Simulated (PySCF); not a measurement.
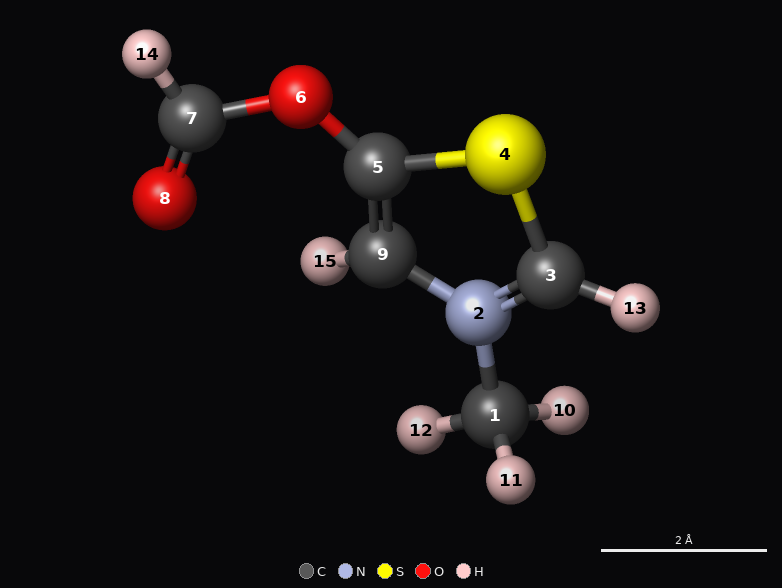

Orthographic view with a scale bar. The species has charge +1 and is a spin singlet. Geometry: a frame of a GFN2-xTB molecular-dynamics simulation, not a minimum.

Reconstruct the coordinates (Å) as seen: x to the right, y up, z towards the viewer, origin at the mean of the atomic positions.

```xyz
15
C5H6NO2S
C    1.12  -1.86  -1.00
N    0.91  -0.61  -0.27
C    1.79  -0.16   0.51
S    1.24   1.31   1.34
C   -0.31   1.17   0.64
O   -1.25   2.02   0.94
C   -2.57   1.75   0.72
O   -2.91   0.78   0.17
C   -0.25   0.10  -0.29
H    1.96  -1.80  -1.69
H    1.31  -2.65  -0.30
H    0.22  -2.04  -1.56
H    2.82  -0.56   0.64
H   -3.13   2.54   1.19
H   -0.95   0.01  -1.06
```

Cost: the PBE0/pcSseg-1 NMR shielding run behind this (15 atoms in its input) took 21 s of wall time on one thread (processor not recorded).
